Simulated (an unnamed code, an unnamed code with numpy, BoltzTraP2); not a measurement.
# Carriers in Li3SeF (invented, antiperovskite type), part 3 of 3

Aim: where do the bands of Li3SeF (invented, antiperovskite type) have their extrema, how heavy are electrons and holes, and what Seebeck coefficient follows?

unnamed code; DFT PBEsol, scalar-relativistic, plane waves, PAW.

So far, gap on the ground-state mesh (eV): step 2 (a first look on a coarse mesh) 2.14; step 3 (relaxing cell and atoms, k-mesh 6×6×6, smearing width 0.02 eV) 3.40; step 7 (k-mesh 6×6×6, smearing width 0.01 eV, other band count) 3.40.

### Step 8. Boltzmann transport at constant relaxation time

Boltzmann transport with one relaxation time: doping only moves the chemical potential, and τ drops out of the Seebeck and Hall coefficients.

This step: DFT PBEsol, scalar-relativistic, plane waves, PAW (unnamed code with numpy post-processing).

Numbers from this step:

```
hole density-of-states mass at 300 K     : 10.7 m_e, all valleys
electron density-of-states mass at 300 K : 0.479 m_e, all valleys; rough where light
gap used                                 : 3.401 eV
```

Rigid bands, constant relaxation time; rows that the mesh does not resolve are left out; x, y and z agree. Transport, by row, the first 40 of 48 rows:

| T (K) | doping (cm^-3, + holes) | mu - E_VBM (eV) | S x (uV/K) | sigma/tau x (1/(Ω m s)) | kappa_e/tau x (W/(m K s)) | S² sigma/tau x (W/(m K² s)) | R_H, B along z (cm³/C) | Lorenz number (1e-8 V²/K²) | conductivity mass (m_e) | minority/majority carriers | mean S with tau ~ 1/DOS (uV/K) |
| --- | --- | --- | --- | --- | --- | --- | --- | --- | --- | --- | --- |
| 300 | -1.00e21 | 3.955 | -37.2 | 4.76e19 | 3.47e14 | 6.57e10 | -0.00615 | 2.43 | 0.593 | 3.10e-67 | -8.7 |
| 300 | -3.00e20 | 3.724 | -33.7 | 1.54e19 | 1.13e14 | 1.75e10 | -0.0208 | 2.44 | 0.548 | 7.90e-63 | -17 |
| 300 | -1.00e20 | 3.561 | -63.8 | 5.61e18 | 3.83e13 | 2.28e10 | -0.0625 | 2.28 | 0.502 | 1.30e-59 | -37.3 |
| 300 | -3.00e19 | 3.466 | -126.4 | 1.76e18 | 1.08e13 | 2.81e10 | -0.208 | 2.05 | 0.481 | 1.70e-57 | -90.4 |
| 300 | -1.00e19 | 3.417 | -206.1 | 5.90e17 | 3.38e12 | 2.51e10 | -0.624 | 1.91 | 0.477 | 3.40e-56 | -167.5 |
| 300 | -3.00e18 | 3.378 | -304 | 1.77e17 | 9.85e11 | 1.64e10 | -2.08 | 1.85 | 0.477 | 5.10e-55 | -262.6 |
| 300 | -1.00e18 | 3.348 | -397 | 5.90e16 | 3.25e11 | 9.30e9 | -6.25 | 1.84 | 0.477 | 5.00e-54 | -354.5 |
| 300 | -1.00e17 | 3.287 | -594.6 | 5.90e15 | 3.24e10 | 2.09e9 | -62.6 | 1.83 | 0.477 | 5.20e-52 | -551.6 |
| 300 | 1.00e17 | 0.2347 | 996.3 | 9.58e14 | 4.43e9 | 9.51e8 | 49.2 | 1.54 | 2.94 | 5.30e-52 | 929.7 |
| 300 | 1.00e18 | 0.1752 | 797.9 | 9.58e15 | 4.43e10 | 6.10e9 | 4.92 | 1.54 | 2.94 | 5.30e-54 | 731.3 |
| 300 | 3.00e18 | 0.1467 | 703.3 | 2.87e16 | 1.33e11 | 1.42e10 | 1.64 | 1.54 | 2.94 | 5.80e-55 | 636.7 |
| 300 | 1.00e19 | 0.1156 | 599.6 | 9.57e16 | 4.43e11 | 3.44e10 | 0.492 | 1.54 | 2.94 | 5.30e-56 | 533.1 |
| 300 | 3.00e19 | 0.087 | 505.1 | 2.87e17 | 1.33e12 | 7.32e10 | 0.164 | 1.54 | 2.95 | 5.80e-57 | 438.7 |
| 300 | 1.00e20 | 0.0553 | 402.1 | 9.52e17 | 4.41e12 | 1.54e11 | 0.0491 | 1.55 | 2.96 | 5.10e-58 | 336.1 |
| 300 | 3.00e20 | 0.0254 | 309.3 | 2.82e18 | 1.31e13 | 2.70e11 | 0.0162 | 1.56 | 3 | 5.40e-59 | 244.3 |
| 300 | 1.00e21 | -0.0108 | 211.9 | 8.96e18 | 4.27e13 | 4.02e11 | 0.00474 | 1.59 | 3.15 | 4.00e-60 | 148.4 |
| 600 | -1.00e21 | 3.943 | -68.7 | 4.70e19 | 6.96e14 | 2.22e11 | -0.00615 | 2.47 | 0.599 | 2.50e-33 | -4.8 |
| 600 | -3.00e20 | 3.712 | -75.8 | 1.53e19 | 2.39e14 | 8.80e10 | -0.0208 | 2.61 | 0.552 | 7.40e-31 | -25.2 |
| 600 | -1.00e20 | 3.546 | -120.1 | 5.49e18 | 7.23e13 | 7.92e10 | -0.0625 | 2.2 | 0.513 | 5.50e-29 | -76.6 |
| 600 | -3.00e19 | 3.436 | -202.5 | 1.70e18 | 2.02e13 | 6.98e10 | -0.208 | 1.98 | 0.496 | 1.50e-27 | -154.8 |
| 600 | -1.00e19 | 3.364 | -290.6 | 5.73e17 | 6.55e12 | 4.84e10 | -0.625 | 1.9 | 0.492 | 1.80e-26 | -241.5 |
| 600 | -3.00e18 | 3.297 | -392 | 1.72e17 | 1.94e12 | 2.65e10 | -2.08 | 1.88 | 0.49 | 2.30e-25 | -342.4 |
| 600 | -1.00e18 | 3.239 | -486 | 5.75e16 | 6.44e11 | 1.36e10 | -6.25 | 1.87 | 0.49 | 2.10e-24 | -436.2 |
| 600 | -1.00e17 | 3.119 | -684.1 | 5.75e15 | 6.43e10 | 2.69e9 | -62.5 | 1.86 | 0.49 | 2.10e-22 | -634.2 |
| 600 | 1.00e17 | 0.5386 | 1078 | 6.20e14 | 3.73e9 | 7.20e8 | 42.9 | 1 | 4.54 | 2.10e-22 | 1026 |
| 600 | 1.00e18 | 0.4196 | 879.1 | 6.20e15 | 3.73e10 | 4.79e9 | 4.29 | 1 | 4.54 | 2.10e-24 | 827.3 |
| 600 | 3.00e18 | 0.3628 | 784.5 | 1.86e16 | 1.12e11 | 1.15e10 | 1.43 | 1 | 4.54 | 2.40e-25 | 732.7 |
| 600 | 1.00e19 | 0.3005 | 680.7 | 6.20e16 | 3.73e11 | 2.87e10 | 0.428 | 1 | 4.54 | 2.10e-26 | 628.9 |
| 600 | 3.00e19 | 0.2436 | 586.1 | 1.86e17 | 1.12e12 | 6.38e10 | 0.143 | 1 | 4.55 | 2.40e-27 | 534.3 |
| 600 | 1.00e20 | 0.1811 | 482.5 | 6.18e17 | 3.72e12 | 1.44e11 | 0.0426 | 1 | 4.56 | 2.10e-28 | 430.9 |
| 600 | 3.00e20 | 0.1235 | 388.2 | 1.84e18 | 1.11e13 | 2.77e11 | 0.0141 | 1.01 | 4.6 | 2.30e-29 | 337 |
| 600 | 1.00e21 | 0.0584 | 285.8 | 5.95e18 | 3.61e13 | 4.86e11 | 0.00406 | 1.01 | 4.74 | 2.00e-30 | 236 |
| 900 | -1.00e21 | 3.923 | -96.2 | 4.64e19 | 1.02e15 | 4.29e11 | -0.00616 | 2.45 | 0.608 | 7.20e-22 | -9.4 |
| 900 | -3.00e20 | 3.686 | -121.2 | 1.51e19 | 3.68e14 | 2.22e11 | -0.0208 | 2.71 | 0.56 | 5.10e-20 | -42.4 |
| 900 | -1.00e20 | 3.518 | -173.2 | 5.34e18 | 1.16e14 | 1.60e11 | -0.0626 | 2.41 | 0.528 | 1.30e-18 | -109 |
| 900 | -3.00e19 | 3.387 | -260.5 | 1.64e18 | 3.28e13 | 1.12e11 | -0.209 | 2.22 | 0.514 | 2.40e-17 | -198.3 |
| 900 | -1.00e19 | 3.291 | -350.4 | 5.53e17 | 1.07e13 | 6.79e10 | -0.626 | 2.16 | 0.51 | 2.50e-16 | -288.5 |
| 900 | -3.00e18 | 3.193 | -452.4 | 1.66e17 | 3.19e12 | 3.40e10 | -2.09 | 2.13 | 0.508 | 2.90e-15 | -390.6 |
| 900 | -1.00e18 | 3.107 | -546.6 | 5.55e16 | 1.06e12 | 1.66e10 | -6.26 | 2.13 | 0.508 | 2.70e-14 | -484.8 |
| 900 | -1.00e17 | 2.928 | -744.8 | 5.55e15 | 1.06e11 | 3.08e9 | -62.6 | 2.12 | 0.508 | 2.70e-12 | -683 |

Mean of the diagonal. The Seebeck coefficient by p-type doping:

| p-type doping (cm^-3) | 300 K (μV/K) | 600 K (μV/K) | 900 K (μV/K) |
| --- | --- | --- | --- |
| 1.0e17 | 996 | 1078 | 1109 |
| 1.0e18 | 798 | 879 | 910 |
| 3.0e18 | 703 | 784 | 816 |
| 1.0e19 | 600 | 681 | 712 |
| 3.0e19 | 505 | 586 | 617 |
| 1.0e20 | 402 | 482 | 514 |
| 3.0e20 | 309 | 388 | 419 |
| 1.0e21 | 212 | 286 | 315 |

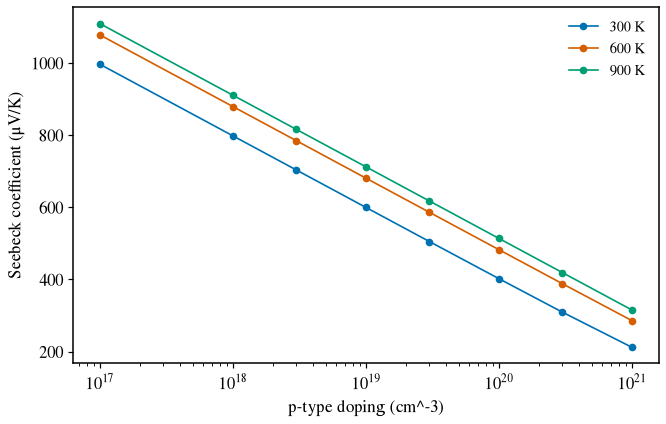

Seebeck coefficient, plotted against p-type doping.

The density of states has structure finer than the step of the table below, so its rows give means over 0.5 eV, whole bins alone (the curve runs from -1.5 to 4.9 eV). Peaks (eV: height): -1.42: 23.4, -1.30: 20.1, -0.14: 24.3, 4.70: 3.38.

Table of density of states by energy, zero at the valence-band maximum; means over each step:

| energy (eV) | density of states (states/eV/cell) |
| --- | --- |
| -1.0 | 4.82 |
| -0.5 | 5.09 |
| 0.0 | 6.91 |
| 0.5 | 0 |
| 1.0 | 0 |
| 1.5 | 0 |
| 2.0 | 0 |
| 2.5 | 0 |
| 3.0 | 0 |
| 3.5 | 0.0691 |
| 4.0 | 0.619 |
| 4.5 | 1.96 |

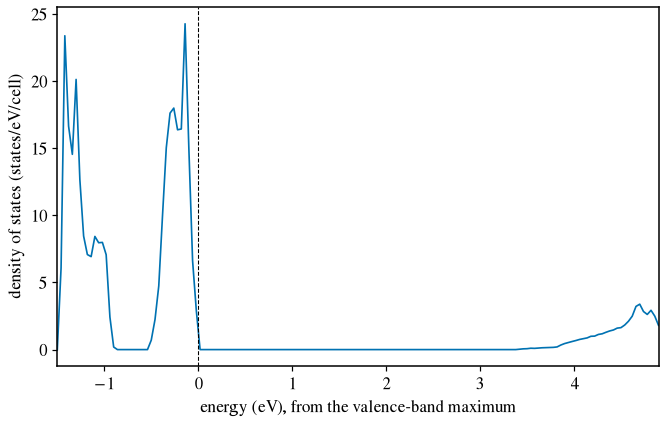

Density of states, plotted against energy.

Settings: bands on 10×10×10 points, 416 star functions (5 a point), sums on 70×70×70; no shift of the gap.

The thermal density-of-states mass of electrons, 0.48 mₑ, agrees with 0.47 mₑ from the curvature and the valley count.

### Step 9. BoltzTraP2

BoltzTraP2 reads the same dense bands, as an independent check.

This step: DFT PBEsol, scalar-relativistic, plane waves, PAW; rigid bands, constant relaxation time (BoltzTraP2 26.3.1).

On the command line:

```
btp2 -vv -n 4 interpolate -m 3 -e -0.2 -E 0.2 boltztrap.boltztrap
btp2 -vv -n 4 integrate interpolation.bt2 200:900:200
```

Numbers of over 12 decimals in the logs are rounded to 6 here.

What it wrote:

```text
[... loader messages cut ...]
INFO    │ successfully loaded a VASP calculation
INFO    │ Fermi energy: 0.064936
INFO    │ Number of independent second-order linear response tensors: 1
INFO    │ Nvalence (before BANDANA) = 32.0
INFO    │ BANDANA output
INFO    │ 10 -0.051876 -0.031068 True
INFO    │ 11 -0.051876 -0.031068 True
INFO    │ 12 -0.048322 -0.031068 True
INFO    │ 13 -0.016616 -0.00216718 True
INFO    │ 14 -0.016616 0.00243617 True
INFO    │ 15 -0.016616 0.00243617 True
INFO    │ 16 0.127434 0.209273 True
INFO    │ 17 0.177281 0.260797 True
INFO    │ 18 0.177281 0.270635 True
INFO    │ 19 0.261762 0.350362 True
INFO    │ Nvalence (after BANDANA chops off low and high lying bands) = 12.0
INFO    │ there are 56 irreducible k points in the input
INFO    │ 168 irreducible k points have been requested
INFO    │ 48 unique rotations
INFO    │ 8064 total k points in the sphere
INFO    │ 253 irreducible k points have been generated
INFO    │ the interpolation took 0.012 s
INFO    │ about to save the results to <dir>
INFO    │ saving the results took 0.0133 s
INFO    │ successfully loaded a BT2 calculation
INFO    │ Fermi energy: 0.064936
INFO    │ sucessfully loaded interpolation.bt2
INFO    │ rebuilding the bands took 0.054 s
INFO    │ computing the DOS took 0.033 s
INFO    │ smoothing the DOS took 0.000454 s
INFO    │ Temperatures: [200. 400. 600. 800.]
INFO    │ Fermi level from DFT: 0.064936
INFO    │ Refined Fermi level: 0.064991
INFO    │ Intrinsic chemical potential for each T: [0.06499118 0.06499118 0.06499118 0.06499118]
INFO    │ Chemical potentials: [-0.02858105 -0.0282644  -0.02794774 ...  0.3241752   0.32449186
INFO    │   0.32480851]
INFO    │ computing the FD moments took 0.293 s
INFO    │ trace output file: interpolation.trace
INFO    │ conductivity/seebeck output file: interpolation.condtens
INFO    │ Hall coefficient output file: interpolation.halltens
INFO    │ JSON output file: interpolation.btj
```

Run time: 2.5 s. Hardware: 4 threads of AMD EPYC 9R45, shared host; peak memory 0.56 GiB; 2.6 s of CPU time.

Resolved: 1.6 or more steps of the interpolation mesh to the thermal or Fermi wavevector, and some 400 points in the thermal shell; interpolated between the rows of .condtens and .halltens to the stated doping; x, y and z agree. Transport, by row, the first 40 of 48 rows:

| T (K) | doping (cm^-3, + holes) | mu - E_VBM (eV) | S x (uV/K) | sigma/tau x (1/(Ω m s)) | kappa_e/tau x (W/(m K s)) | R_H xyz, B along z (cm³/C) | resolved by the mesh |
| --- | --- | --- | --- | --- | --- | --- | --- |
| 200 | -1.00e21 | 3.958 | -24.2 | 5.00e19 | 2.36e14 | -0.00581 | no |
| 200 | -3.00e20 | 3.724 | -2.5 | 1.24e19 | 8.90e13 | -0.0261 | no |
| 200 | -1.00e20 | 3.563 | -52.2 | 4.78e18 | 3.17e13 | -0.0737 | no |
| 200 | -3.00e19 | 3.472 | -103.8 | 1.63e18 | 8.06e12 | -0.223 | no |
| 200 | -1.00e19 | 3.427 | -150.9 | 5.75e17 | 2.40e12 | -0.641 | no |
| 200 | -1.00e18 | 3.376 | -339.6 | 6.03e16 | 2.06e11 | -6.15 | no |
| 200 | 1.00e18 | 0.1036 | 741.7 | 1.11e16 | 3.84e10 | 5.09 | yes |
| 200 | 1.00e19 | 0.0638 | 543.6 | 1.11e17 | 3.86e11 | 0.508 | yes |
| 200 | 3.00e19 | 0.0446 | 449.4 | 3.32e17 | 1.16e12 | 0.169 | yes |
| 200 | 1.00e20 | 0.023 | 347.1 | 1.10e18 | 3.84e12 | 0.0505 | yes |
| 200 | 3.00e20 | 0.0017 | 256.4 | 3.27e18 | 1.15e13 | 0.0167 | yes |
| 200 | 1.00e21 | -0.0263 | 163.8 | 1.04e19 | 3.78e13 | 0.00492 | no |
| 400 | -1.00e21 | 3.953 | -50.5 | 4.83e19 | 4.45e14 | -0.00603 | no |
| 400 | -3.00e20 | 3.721 | -51.1 | 1.50e19 | 1.60e14 | -0.0213 | no |
| 400 | -1.00e20 | 3.557 | -87.6 | 5.55e18 | 5.01e13 | -0.0626 | no |
| 400 | -3.00e19 | 3.459 | -158.9 | 1.71e18 | 1.37e13 | -0.21 | no |
| 400 | -1.00e19 | 3.402 | -240.3 | 5.71e17 | 4.51e12 | -0.636 | no |
| 400 | -1.00e18 | 3.314 | -431.8 | 5.76e16 | 4.40e11 | -6.33 | no |
| 400 | 1.00e18 | 0.2531 | 834.6 | 8.19e15 | 4.42e10 | 4.8 | yes |
| 400 | 1.00e19 | 0.1737 | 636.3 | 8.19e16 | 4.42e11 | 0.479 | yes |
| 400 | 3.00e19 | 0.1357 | 541.7 | 2.45e17 | 1.33e12 | 0.16 | yes |
| 400 | 1.00e20 | 0.0938 | 438.4 | 8.14e17 | 4.41e12 | 0.0478 | yes |
| 400 | 3.00e20 | 0.0548 | 344.9 | 2.41e18 | 1.31e13 | 0.0158 | yes |
| 400 | 1.00e21 | 0.0094 | 245.1 | 7.72e18 | 4.24e13 | 0.0046 | yes |
| 600 | -1.00e21 | 3.943 | -69.8 | 4.71e19 | 6.88e14 | -0.00615 | no |
| 600 | -3.00e20 | 3.711 | -76.8 | 1.53e19 | 2.40e14 | -0.0208 | no |
| 600 | -1.00e20 | 3.546 | -121.7 | 5.52e18 | 7.18e13 | -0.0621 | no |
| 600 | -3.00e19 | 3.436 | -204.6 | 1.69e18 | 2.02e13 | -0.209 | yes |
| 600 | -1.00e19 | 3.364 | -292.3 | 5.66e17 | 6.58e12 | -0.63 | yes |
| 600 | -1.00e18 | 3.238 | -487.1 | 5.68e16 | 6.49e11 | -6.3 | no |
| 600 | 1.00e18 | 0.4196 | 879.1 | 6.21e15 | 3.75e10 | 4.31 | yes |
| 600 | 1.00e19 | 0.3005 | 680.7 | 6.21e16 | 3.75e11 | 0.43 | yes |
| 600 | 3.00e19 | 0.2436 | 586.1 | 1.86e17 | 1.12e12 | 0.143 | yes |
| 600 | 1.00e20 | 0.1811 | 482.5 | 6.18e17 | 3.74e12 | 0.0428 | yes |
| 600 | 3.00e20 | 0.1235 | 388.2 | 1.84e18 | 1.11e13 | 0.0141 | yes |
| 600 | 1.00e21 | 0.0585 | 285.9 | 5.96e18 | 3.63e13 | 0.00408 | yes |
| 800 | -1.00e21 | 3.93 | -87.8 | 4.65e19 | 9.19e14 | -0.00618 | yes |
| 800 | -3.00e20 | 3.695 | -105.9 | 1.52e19 | 3.26e14 | -0.0207 | no |
| 800 | -1.00e20 | 3.528 | -156.3 | 5.41e18 | 9.94e13 | -0.0622 | no |
| 800 | -3.00e19 | 3.405 | -243.4 | 1.66e18 | 2.80e13 | -0.208 | yes |

Where its mesh resolves the carriers it lies within 3 µV/K of the own sums, in the mean over directions.

### Step 10. A request that does not fit

In this try the input is made faulty on purpose, to show what that does.

An input tried on the way.

This step: DFT PBEsol, scalar-relativistic, plane waves, PAW (unnamed code).

Contents of input.yaml:

```yaml
crystal:
  lattice:
    - [4.6837001709, 0.0, 0.0]
    - [0.0, 4.6837001709, 0.0]
    - [0.0, 0.0, 4.6837001709]
  atoms:
    - { symbol: F, position: [0.0, 0.0, 0.0] }
    - { symbol: Se, position: [0.5, 0.5, 0.5] }
    - { symbol: Li, position: [0.5, 0.5, 0.0] }
    - { symbol: Li, position: [0.5, 0.0, 0.5] }
    - { symbol: Li, position: [0.0, 0.5, 0.5] }
kpoints:
  mp_grid: { grid: [6, 6, 6] }
hamiltonian:
  xc: pbesol
scf:
  occupations: { method: fixed }
output:
  forces: true
  stress: true
  eigenvalues: true
phonons:
  method: dfpt
  qpoints: [[0, 0, 0]]
  electron_phonon_deformation_potentials: { window_half_width: 1.0 }
```

On the command line:

```
dft run input.yaml --threads 4 --pin off --max-ram 9216MiB --backend cpu --events-out ev --progress --plain --runs-dir out
```

What it wrote:

```text
Error: phonons.electron_phonon_deformation_potentials: without scf.occupations: <smearing|tetrahedron|explicit> — under fixed occupations the pass over k and k+q converges the filled bands alone, so the bands above them are not fit to be written, and the export is of the bands about the Fermi level of a smeared state; use a smeared scf.occupations method
```

Run time: 0.02 s. Hardware: 4 threads; peak memory 0.043 GiB.

The input was rejected at the start.

The program's message: “Error: phonons.electron_phonon_deformation_potentials: without scf.occupations: <smearing|tetrahedron|explicit> — under fixed occupations the pass over k and k+q converges the filled bands alone, so t …”

The fault put into the input: the export needs empty bands converged at k and k + q, which fixed occupations do not give.

### Step 11. Results

| Quantity | Value |
| --- | --- |
| gap | 3.401 eV, indirect |
| valence-band maximum | M |
| conduction-band minimum | Γ |
| electron masses (mₑ) | 0.468, 0.468, 0.468 |
| hole valleys | 3 |
| hole masses along [100], from the top branch down (mₑ) | 2.34, 2.34 |
| hole masses along [111], from the top branch down (mₑ) | 4.32, 1.32 |
| Seebeck coefficient at 300 K, n-type 1e19 cm⁻³ (x, y, z) | -206, -206, -206 µV/K |
| Seebeck coefficient at 300 K, p-type 1e19 cm⁻³ (x, y, z) | 600, 600, 600 µV/K |

Li3SeF (invented, antiperovskite type) has an indirect gap of 3.40 eV at this level, from M to Γ, with conductivity masses of 0.47 mₑ (from the curvature) for electrons and 2.9 mₑ (thermal average) for holes. The conduction valley is nearly isotropic. The valence top is 2-fold degenerate, so holes have several branches whose masses depend on direction. At 1e20 cm⁻³ and 300 K the power factor over τ is larger for holes, by a factor of 6.8; equal relaxation times are assumed, which favours heavy bands. BoltzTraP2 and the finer own interpolation differ by 0 µV/K in the median over 8 shared points, 2 at most. Between 1e17 and 1e18 cm⁻³ the Seebeck coefficient of holes falls by 198 µV/K, the (k/e) ln 10 = 198 µV/K a decade of a non-degenerate gas. At 300 K and 1e18 cm⁻³ the holes give a Lorenz number of 1.54e-8 V²/K², against 1.86e-8 for one parabolic band: bands that are flat along one direction or narrow against kT pull it down (1.49e-8 in two dimensions). Holes in wide-gap halides tend to trap themselves and hop, and such crystals are hard to dope, so the p-type rows are formal. Semilocal functionals usually give gaps that are too small, and light masses that are too light along with them. Spin–orbit coupling is left out, which can shift and split bands of the heavier elements. The structure was built on a prototype and is not known to exist; its stability against other structures was not tested. A zone-centre mode is imaginary: this structure is unstable and would distort. Heavy hole masses rest on level differences of a few meV, which the changing plane-wave count disturbs at this cutoff; they can be off by a quarter.

[Launcher and loader lines and one remark on files are left out of these logs.]

[Logs are printed without paths, hosts, clocks, repeated set-up lines and the standing remarks that a program may print on its own settings, such as how far it seeks lower states.]

[Hosts, paths, dates, database ids (printed as entryN), source tags and the programs' standing remarks are cut or masked in the printed files.]
